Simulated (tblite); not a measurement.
**Run report: C₆H₁₆OSi₂, geometry relaxation (part 1 of 3)**

The run: geometry relaxation of C₆H₁₆OSi₂, SMILES CC[SiH2][C@@H]1CO[C@@H]([SiH3])C1. Method and program: GFN2-xTB geometry optimisation, gas phase (tblite 0.8.0).

It belongs to a series of runs on one base structure; here: SiH2 inserted into a C-C bond.

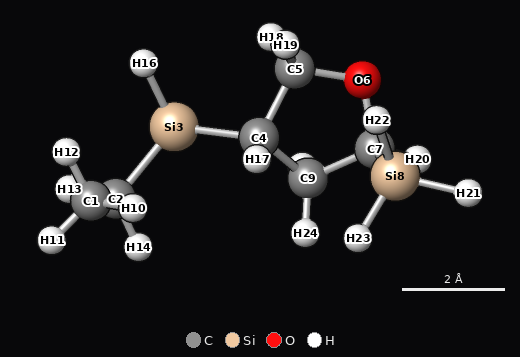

Figure 1. The structure as given in the input (ball-and-stick view, seen at a tilt; atoms are numbered from 1 in the order of the input).

Key numbers

| quantity | value |
| --- | --- |
| outcome | converged |
| total energy | −776.1156 eV |
| hardware | 1 CPU thread, shared host |
| wall time | 7.5 s |
| peak memory | 0.18 GiB |

Input file
```
{"job": {"kind": "relax", "xc": "GFN2-xTB", "basis": "xTB"}, "charge": 0, "multiplicity": 1}
C      3.133300     1.133200    -0.288000
C      2.647500    -0.152600    -0.932800
Si     1.422400    -1.073300     0.112200
C     -0.242000    -0.240400     0.195600
C     -1.011300    -0.862700     1.358600
O     -2.333800    -0.988900     0.966200
C     -2.502000    -0.403300    -0.272100
Si    -2.876000     1.397200     0.015600
C     -1.153000    -0.617100    -0.957200
H      2.311900     1.862800    -0.128200
H      3.948700     1.506900    -0.923900
H      3.561700     0.913400     0.705700
H      3.551300    -0.810300    -1.000100
H      2.257100     0.010700    -1.946200
H      1.297900    -2.432600    -0.420000
H      1.951800    -1.196000     1.491100
H     -0.171700     0.860600     0.286500
H     -0.577800    -1.875300     1.567800
H     -0.861200    -0.196400     2.239900
H     -3.322600    -0.883200    -0.806900
H     -4.297600     1.733000    -0.273200
H     -2.576500     1.686300     1.429800
H     -2.078500     2.284300    -0.854400
H     -1.040300     0.043800    -1.822900
H     -1.050300    -1.675900    -1.229200
```

The first line tells a small driver script what to run in tblite; the rest is the geometry in Å.

Run as:
```bash
OMP_NUM_THREADS=1 python <driver script> task.json out
```

Output
```
step      E/eV     max force
  0    -775.61965    2.174
  1    -775.80253    0.804
  2    -775.85763    0.507
  3    -775.89816    0.482
  4    -775.93028    0.429
  5    -775.95169    0.286
  6    -775.96591    0.290
  7    -775.97704    0.246
  8    -775.98632    0.197
  9    -775.99475    0.172
 10    -776.00267    0.260
 11    -776.00916    0.239
 12    -776.01367    0.113
 13    -776.01673    0.101
 14    -776.01912    0.111
 15    -776.02151    0.122
 16    -776.02398    0.141
 17    -776.02639    0.104
 18    -776.02854    0.082
 19    -776.03032    0.095
 20    -776.03183    0.093
 21    -776.03326    0.085
 22    -776.03460    0.077
 23    -776.03566    0.077
 24    -776.03639    0.060
 25    -776.03692    0.050
 26    -776.03746    0.046
 27    -776.03807    0.047
 28    -776.03868    0.049
 29    -776.03927    0.054
 30    -776.03995    0.060
 31    -776.04085    0.081
 32    -776.04201    0.075
 33    -776.04327    0.073
 34    -776.04444    0.071
 35    -776.04557    0.077
 36    -776.04681    0.090
 37    -776.04810    0.069
 38    -776.04920    0.066
 39    -776.05006    0.060
 40    -776.05080    0.081
 41    -776.05155    0.073
 42    -776.05226    0.047
 43    -776.05285    0.048
 44    -776.05338    0.057
 45    -776.05389    0.069
 46    -776.05441    0.062
 47    -776.05489    0.043
 48    -776.05530    0.045
 49    -776.05566    0.053
 50    -776.05598    0.049
 51    -776.05628    0.041
 52    -776.05657    0.050
 53    -776.05690    0.043
 54    -776.05731    0.058
 55    -776.05782    0.057
 56    -776.05841    0.067
 57    -776.05901    0.076
 58    -776.05962    0.061
 59    -776.06023    0.056
 60    -776.06079    0.048
 61    -776.06130    0.052
 62    -776.06177    0.056
 63    -776.06227    0.060
 64    -776.06292    0.061
 65    -776.06381    0.073
 66    -776.06500    0.081
 67    -776.06640    0.101
 68    -776.06576    0.176
 69    -776.06878    0.080
 70    -776.06971    0.066
 71    -776.07207    0.085
 72    -776.07286    0.082
 73    -776.07534    0.070
 74    -776.07668    0.110
 75    -776.07734    0.134
 76    -776.07935    0.075
 77    -776.08068    0.062
 78    -776.08338    0.075
 79    -776.08468    0.091
 80    -776.08712    0.100
 81    -776.08901    0.088
 82    -776.09072    0.097
 83    -776.09162    0.114
 84    -776.09276    0.067
 85    -776.09368    0.049
 86    -776.09429    0.036
 87    -776.09482    0.037
 88    -776.09519    0.033
 89    -776.09549    0.029
 90    -776.09580    0.038
 91    -776.09616    0.041
 92    -776.09653    0.041
 93    -776.09691    0.047
 94    -776.09735    0.044
 95    -776.09790    0.053
 96    -776.09854    0.054
 97    -776.09919    0.051
 98    -776.09989    0.052
 99    -776.10072    0.056
100    -776.10169    0.115
101    -776.10279    0.101
102    -776.10385    0.065
103    -776.10462    0.050
104    -776.10521    0.052
105    -776.10573    0.045
106    -776.10609    0.039
107    -776.10644    0.034
108    -776.10684    0.043
109    -776.10732    0.058
110    -776.10776    0.063
111    -776.10810    0.043
112    -776.10839    0.045
113    -776.10871    0.044
114    -776.10911    0.071
115    -776.10965    0.082
116    -776.11030    0.067
117    -776.11096    0.049
118    -776.11145    0.050
119    -776.11180    0.082
120    -776.11215    0.056
121    -776.11257    0.041
122    -776.11283    0.040
123    -776.11306    0.042
124    -776.11332    0.044
125    -776.11361    0.032
126    -776.11389    0.033
127    -776.11408    0.032
128    -776.11423    0.025
129    -776.11437    0.023
130    -776.11453    0.027
131    -776.11464    0.025
132    -776.11472    0.020
133    -776.11479    0.014
134    -776.11486    0.014
135    -776.11492    0.012
136    -776.11498    0.015
137    -776.11502    0.015
138    -776.11507    0.012
139    -776.11513    0.011
140    -776.11519    0.013
141    -776.11524    0.015
142    -776.11528    0.014
143    -776.11533    0.016
144    -776.11539    0.011
145    -776.11546    0.014
146    -776.11551    0.013
147    -776.11555    0.010
```

Trajectory as extended XYZ (Å, eV, eV/Å), 19 of the 148 frames kept, from step=0 to step=147
```
25
Properties=species:S:1:pos:R:3:forces:R:3 step=0 energy=-775.61965
C     3.1333    1.1332   -0.2880    0.1440   0.2600   0.2370
C     2.6475   -0.1526   -0.9328    1.0210  -0.3730  -0.3150
Si    1.4224   -1.0733    0.1122    0.3870  -0.7090   0.6500
C    -0.2420   -0.2404    0.1956    0.1290  -0.0160  -0.2180
C    -1.0113   -0.8627    1.3586    1.1060   0.2730   0.4500
O    -2.3338   -0.9889    0.9662   -0.7760  -1.1120   1.6990
C    -2.5020   -0.4033   -0.2721    0.1590   0.1020  -1.6520
Si   -2.8760    1.3972    0.0156   -0.7030   1.6900   0.2240
C    -1.1530   -0.6171   -0.9572   -0.3470   0.4400  -0.4230
H     2.3119    1.8628   -0.1282    0.6920  -0.3200  -0.3840
H     3.9487    1.5069   -0.9239   -0.4550   0.4520   0.3590
H     3.5617    0.9134    0.7057   -0.1840   0.0930  -0.4400
H     3.5513   -0.8103   -1.0001   -0.7020   0.4230  -0.3080
H     2.2571    0.0107   -1.9462    0.3080   0.0770   0.2380
H     1.2979   -2.4326   -0.4200   -0.1130  -0.1000  -0.0200
H     1.9518   -1.1960    1.4911   -0.0300   0.0360  -0.1380
H    -0.1717    0.8606    0.2865   -0.1870  -0.4630  -0.0030
H    -0.5778   -1.8753    1.5678   -0.5200   0.5750   0.1750
H    -0.8612   -0.1964    2.2399   -0.3860  -0.6010  -0.1080
H    -3.3226   -0.8832   -0.8069   -0.0390  -0.3740   0.0910
H    -4.2976    1.7330   -0.2732    0.3890  -0.1960   0.1210
H    -2.5765    1.6863    1.4298   -0.0680   0.0230  -0.2190
H    -2.0785    2.2843   -0.8544   -0.0180  -0.1210   0.0660
H    -1.0403    0.0438   -1.8229    0.0810  -0.3460  -0.0040
H    -1.0503   -1.6759   -1.2292    0.1120   0.2880  -0.0790
25
Properties=species:S:1:pos:R:3:forces:R:3 step=8 energy=-775.98632
C     3.1674    1.1364   -0.2917   -0.0020  -0.0080  -0.0240
C     2.7074   -0.1713   -0.9368    0.0750   0.0610  -0.0190
Si    1.4673   -1.1309    0.1347    0.1170   0.0160  -0.0160
C    -0.2303   -0.2861    0.1905    0.0630  -0.0490   0.0110
C    -1.0132   -0.8627    1.3760    0.0330  -0.0200   0.0350
O    -2.3629   -0.9907    0.9893   -0.0610  -0.0810   0.1510
C    -2.5201   -0.3808   -0.2968    0.0490  -0.0210  -0.0470
Si   -2.9136    1.4654    0.0203   -0.0950   0.1580   0.0190
C    -1.1712   -0.5980   -0.9723    0.0690  -0.0710   0.0080
H     2.3448    1.8454   -0.1898    0.0130  -0.1420   0.0280
H     3.9369    1.6226   -0.8934   -0.0020  -0.0870   0.0550
H     3.5728    0.9292    0.6988    0.0020   0.1200  -0.0950
H     3.5748   -0.8163   -1.0905    0.0100   0.0910  -0.0240
H     2.2982    0.0355   -1.9275    0.0030  -0.0020   0.0340
H     1.2787   -2.4828   -0.4199    0.0390   0.0480   0.0720
H     1.9775   -1.2034    1.5202   -0.0100  -0.0350  -0.1530
H    -0.1734    0.8025    0.2880    0.0740  -0.0450   0.0640
H    -0.6350   -1.8616    1.6349   -0.1490  -0.0170   0.0200
H    -0.9220   -0.2399    2.2756   -0.0530   0.0350  -0.0640
H    -3.3271   -0.9313   -0.7843   -0.0500   0.0480  -0.0600
H    -4.3288    1.7311   -0.2624    0.1080  -0.0150   0.0450
H    -2.5912    1.7316    1.4303   -0.0770   0.0570  -0.1720
H    -2.0700    2.2978   -0.8580   -0.0970  -0.0370   0.0640
H    -1.0246    0.0248   -1.8542    0.0220   0.0660   0.1100
H    -1.0533   -1.6423   -1.2669   -0.0810  -0.0730  -0.0420
25
Properties=species:S:1:pos:R:3:forces:R:3 step=16 energy=-776.02398
C     3.1807    1.1391   -0.2977   -0.0300   0.0270  -0.0040
C     2.7361   -0.1690   -0.9482    0.0130   0.0250   0.0040
Si    1.4975   -1.1435    0.1206    0.0110  -0.0460   0.0340
C    -0.2215   -0.3359    0.2055    0.0040   0.0180   0.0580
C    -1.0317   -0.8788    1.3903   -0.0310  -0.0510   0.0530
O    -2.3824   -0.9912    0.9928   -0.0560  -0.0150   0.0410
C    -2.5231   -0.3748   -0.2915    0.0460   0.0280  -0.0610
Si   -2.9317    1.4734    0.0089   -0.0420   0.1310   0.0330
C    -1.1714   -0.6098   -0.9585    0.0830   0.0050  -0.0330
H     2.3335    1.8136   -0.1986    0.0150   0.0500   0.0190
H     3.9445    1.6358   -0.8959   -0.0470  -0.0220  -0.0050
H     3.5923    0.9651    0.6952   -0.0160  -0.0360  -0.0540
H     3.6150   -0.7885   -1.1305   -0.0260  -0.0220   0.0270
H     2.3091    0.0500   -1.9286    0.0050  -0.0010   0.0040
H     1.3059   -2.4992   -0.4022    0.0530  -0.0660  -0.0500
H     2.0120   -1.2244    1.4960    0.0400  -0.0010  -0.0140
H    -0.1399    0.7490    0.3169    0.0060   0.0470   0.0140
H    -0.7019   -1.8822    1.6801    0.0330  -0.0440   0.0400
H    -0.9491   -0.2285    2.2698    0.0010   0.0000  -0.0060
H    -3.3312   -0.9084   -0.7991   -0.0170   0.0050   0.0060
H    -4.3481    1.7316   -0.2536    0.0390  -0.0310  -0.0150
H    -2.6247    1.7909    1.4051   -0.0130   0.0060  -0.0370
H    -2.0974    2.3134   -0.8632   -0.0510  -0.0250  -0.0150
H    -1.0002    0.0435   -1.8102    0.0030   0.0480  -0.0450
H    -1.0832   -1.6471   -1.2891   -0.0250  -0.0310   0.0050
25
Properties=species:S:1:pos:R:3:forces:R:3 step=24 energy=-776.03639
C     3.1671    1.1439   -0.3044    0.0150   0.0130   0.0160
C     2.7256   -0.1673   -0.9482    0.0110   0.0200  -0.0190
Si    1.5083   -1.1712    0.1189   -0.0120   0.0160   0.0230
C    -0.2121   -0.3606    0.2261   -0.0170   0.0040   0.0220
C    -1.0426   -0.8962    1.4035   -0.0100   0.0020   0.0280
O    -2.3906   -0.9880    0.9886   -0.0180  -0.0250   0.0280
C    -2.5127   -0.3542   -0.2905    0.0090  -0.0080  -0.0140
Si   -2.9420    1.4918    0.0047   -0.0130   0.0520   0.0010
C    -1.1587   -0.6026   -0.9501    0.0210   0.0050  -0.0020
H     2.3315    1.8305   -0.1867   -0.0180  -0.0320  -0.0110
H     3.9242    1.6345   -0.9145   -0.0170   0.0150  -0.0080
H     3.5950    0.9592    0.6775    0.0080   0.0060   0.0240
H     3.6112   -0.7804   -1.1206   -0.0110  -0.0120  -0.0050
H     2.3089    0.0482   -1.9323   -0.0490  -0.0250  -0.0240
H     1.3629   -2.5290   -0.4228   -0.0030   0.0130  -0.0060
H     2.0601   -1.2413    1.4803   -0.0060  -0.0290   0.0070
H    -0.1222    0.7243    0.3507    0.0360  -0.0060  -0.0020
H    -0.7284   -1.8995    1.7155    0.0050  -0.0010  -0.0380
H    -0.9650   -0.2350    2.2753    0.0130  -0.0040   0.0260
H    -3.3234   -0.8756   -0.8073    0.0020  -0.0190  -0.0090
H    -4.3611    1.7160   -0.2664    0.0050  -0.0170   0.0010
H    -2.6429    1.8314    1.3955    0.0080   0.0060  -0.0210
H    -2.1342    2.3247   -0.8941   -0.0030   0.0110  -0.0120
H    -0.9740    0.0598   -1.7936    0.0210   0.0050  -0.0040
H    -1.0961   -1.6394   -1.2909    0.0250   0.0100  -0.0010
25
Properties=species:S:1:pos:R:3:forces:R:3 step=33 energy=-776.04327
C     3.1485    1.1430   -0.3150    0.0090   0.0330   0.0380
C     2.7081   -0.1727   -0.9479    0.0350   0.0240  -0.0260
Si    1.5145   -1.1822    0.1366   -0.0110  -0.0120   0.0150
C    -0.2004   -0.3610    0.2566    0.0030  -0.0040  -0.0060
C    -1.0490   -0.9044    1.4169    0.0400   0.0130   0.0070
O    -2.3963   -0.9701    0.9907    0.0360  -0.0100   0.0380
C    -2.4996   -0.3418   -0.2941    0.0450  -0.0040  -0.0030
Si   -2.9447    1.5047   -0.0153   -0.0240   0.0480   0.0080
C    -1.1349   -0.5875   -0.9329    0.0400   0.0070  -0.0180
H     2.3029    1.8128   -0.1791   -0.0250   0.0050  -0.0090
H     3.8884    1.6541   -0.9296   -0.0350  -0.0290  -0.0520
H     3.5959    0.9641    0.6591    0.0100  -0.0140   0.0430
H     3.5901   -0.7850   -1.1358    0.0370   0.0010   0.0000
H     2.2680    0.0283   -1.9248   -0.0350   0.0200  -0.0280
H     1.3856   -2.5229   -0.4438   -0.0530  -0.0470   0.0020
H     2.0798   -1.2923    1.4885   -0.0090   0.0020   0.0150
H    -0.0852    0.7218    0.3853   -0.0600  -0.0250   0.0340
H    -0.7404   -1.9182    1.7034   -0.0490   0.0120  -0.0170
H    -0.9690   -0.2656    2.3052    0.0000  -0.0070   0.0040
H    -3.3018   -0.8696   -0.8202    0.0320   0.0030  -0.0060
H    -4.3734    1.6880   -0.2747    0.0280   0.0030   0.0120
H    -2.6363    1.8720    1.3681    0.0040  -0.0140  -0.0490
H    -2.1649    2.3484   -0.9320   -0.0180  -0.0320   0.0080
H    -0.9307    0.0809   -1.7666   -0.0050   0.0200  -0.0180
H    -1.0662   -1.6205   -1.2844    0.0040   0.0070   0.0080
25
Properties=species:S:1:pos:R:3:forces:R:3 step=41 energy=-776.05155
C     3.1154    1.1406   -0.3234   -0.0070   0.0380   0.0060
C     2.6879   -0.1824   -0.9477    0.0140   0.0070  -0.0070
Si    1.5274   -1.2079    0.1570   -0.0670   0.0080   0.0280
C    -0.1750   -0.3606    0.2989   -0.0250   0.0030  -0.0100
C    -1.0458   -0.9188    1.4339    0.0280  -0.0060  -0.0140
O    -2.3907   -0.9329    0.9957    0.0140   0.0000   0.0390
C    -2.4642   -0.3202   -0.2991    0.0030  -0.0160  -0.0160
Si   -2.9496    1.5179   -0.0473   -0.0090   0.0520   0.0150
C    -1.0878   -0.5607   -0.9115    0.0070  -0.0040  -0.0050
H     2.2565    1.7878   -0.1665   -0.0260   0.0230   0.0180
H     3.8163    1.6643   -0.9714    0.0130   0.0090   0.0060
H     3.5960    0.9754    0.6381    0.0130   0.0000  -0.0130
H     3.5789   -0.7709   -1.1660    0.0090  -0.0210   0.0020
H     2.2107    0.0182   -1.9082   -0.0020  -0.0050  -0.0230
H     1.3632   -2.5329   -0.4553   -0.0330  -0.0210   0.0300
H     2.0939   -1.3584    1.5046    0.0170   0.0160  -0.0160
H    -0.0715    0.7191    0.4551    0.0360  -0.0230   0.0060
H    -0.7712   -1.9519    1.6835   -0.0030   0.0130   0.0120
H    -0.9573   -0.3122    2.3447   -0.0040  -0.0430  -0.0240
H    -3.2444   -0.8625   -0.8415   -0.0230  -0.0080  -0.0200
H    -4.3878    1.6574   -0.2775    0.0290   0.0070   0.0130
H    -2.6161    1.9210    1.3185    0.0030  -0.0120  -0.0130
H    -2.2092    2.3644   -0.9918   -0.0100  -0.0240  -0.0180
H    -0.8712    0.1199   -1.7333    0.0210  -0.0030   0.0180
H    -1.0154   -1.5893   -1.2752   -0.0020   0.0130  -0.0150
25
Properties=species:S:1:pos:R:3:forces:R:3 step=49 energy=-776.05566
C     3.0917    1.1468   -0.3294    0.0050  -0.0070  -0.0050
C     2.6722   -0.1838   -0.9484    0.0010  -0.0140   0.0000
Si    1.5290   -1.2219    0.1653   -0.0400   0.0040   0.0350
C    -0.1639   -0.3654    0.3201   -0.0100   0.0020   0.0150
C    -1.0446   -0.9338    1.4391    0.0080  -0.0060  -0.0010
O    -2.3891   -0.9107    0.9991    0.0110  -0.0180   0.0110
C    -2.4494   -0.3093   -0.3039    0.0230  -0.0100  -0.0080
Si   -2.9463    1.5266   -0.0643   -0.0120   0.0260   0.0050
C    -1.0653   -0.5439   -0.9017    0.0250  -0.0030   0.0100
H     2.2283    1.7839   -0.1491    0.0080  -0.0200  -0.0010
H     3.7732    1.6806   -0.9902   -0.0110   0.0080  -0.0030
H     3.6000    0.9844    0.6185   -0.0120   0.0000  -0.0010
H     3.5664   -0.7666   -1.1709    0.0150   0.0080   0.0000
H     2.1858    0.0070   -1.9068    0.0050   0.0060  -0.0060
H     1.3238   -2.5490   -0.4315    0.0210   0.0000   0.0080
H     2.1156   -1.3785    1.5025    0.0210   0.0170  -0.0010
H    -0.0461    0.7092    0.4965   -0.0100  -0.0070  -0.0140
H    -0.7863   -1.9758    1.6706   -0.0140  -0.0040  -0.0310
H    -0.9468   -0.3535    2.3651   -0.0180  -0.0050  -0.0170
H    -3.2202   -0.8581   -0.8551   -0.0030   0.0000   0.0080
H    -4.3883    1.6513   -0.2691   -0.0040   0.0080   0.0120
H    -2.5961    1.9446    1.2921    0.0220   0.0030  -0.0150
H    -2.2380    2.3587   -1.0443    0.0060  -0.0030  -0.0040
H    -0.8267    0.1481   -1.7080   -0.0300  -0.0020   0.0110
H    -0.9899   -1.5666   -1.2818   -0.0070   0.0170  -0.0080
25
Properties=species:S:1:pos:R:3:forces:R:3 step=57 energy=-776.05901
C     3.0634    1.1457   -0.3376    0.0050  -0.0040   0.0030
C     2.6579   -0.1932   -0.9480    0.0110   0.0030  -0.0070
Si    1.5353   -1.2305    0.1884   -0.0060   0.0100   0.0010
C    -0.1552   -0.3686    0.3449   -0.0010  -0.0120   0.0060
C    -1.0496   -0.9583    1.4400    0.0030   0.0030   0.0060
O    -2.3923   -0.8971    0.9998   -0.0030   0.0150   0.0070
C    -2.4362   -0.2964   -0.3026    0.0240  -0.0370  -0.0620
Si   -2.9433    1.5403   -0.0851    0.0080  -0.0220   0.0160
C    -1.0451   -0.5233   -0.8887    0.0370   0.0130  -0.0080
H     2.1906    1.7615   -0.1310    0.0080  -0.0110  -0.0090
H     3.7137    1.6978   -1.0149   -0.0060  -0.0010   0.0080
H     3.5987    0.9901    0.5961    0.0020   0.0150   0.0040
H     3.5597   -0.7634   -1.1733    0.0000   0.0000  -0.0020
H     2.1644   -0.0097   -1.9040   -0.0100  -0.0180  -0.0050
H     1.3155   -2.5626   -0.3928    0.0300   0.0050   0.0080
H     2.1661   -1.3756    1.5081   -0.0350   0.0210  -0.0080
H    -0.0336    0.7033    0.5368   -0.0280  -0.0300   0.0200
H    -0.8089   -2.0134    1.6287    0.0030   0.0130   0.0140
H    -0.9532   -0.4106    2.3843    0.0240  -0.0270   0.0170
H    -3.1935   -0.8514   -0.8643   -0.0500  -0.0010  -0.0250
H    -4.3919    1.6539   -0.2420    0.0040   0.0060   0.0140
H    -2.5426    1.9822    1.2483    0.0150   0.0220   0.0080
H    -2.2670    2.3491   -1.1061   -0.0050   0.0080  -0.0070
H    -0.8025    0.1897   -1.6742   -0.0020   0.0020  -0.0220
H    -0.9615   -1.5351   -1.2968   -0.0270   0.0290   0.0240
```

Hardware used: one thread of Intel Xeon at 2.5 GHz. The machine was shared with other jobs.
